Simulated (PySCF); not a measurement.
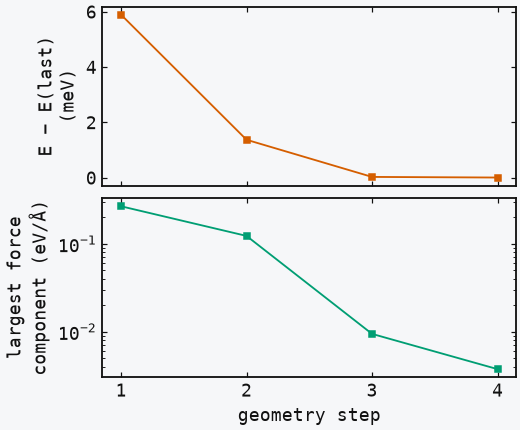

History of a geometry optimisation. The start has point group C2v, which is kept. A held symmetry can leave a saddle point.

- system: BkH2 molecule, multiplicity 8
- method: UKS-based PBE0, Bk Stuttgart RSC 1997 with ECP60, H def2-TZVP; non-relativistic Hamiltonian with scalar-relativistic core potentials; density fitting (PySCF)

How did the optimisation end?

The optimisation met its thresholds at geometry 4, counting the start as the first. The energy fell by about 5.9 meV from the first step to the last. The largest force component goes from about 0.27 eV/Å at the start to 4 × 10⁻³ eV/Å at the end.

The PySCF run behind this (3 atoms in its input) needed 15 s (wall time) on 2 threads of Intel Xeon 6975P-C (Granite Rapids). The host was shared, so the time is rough.
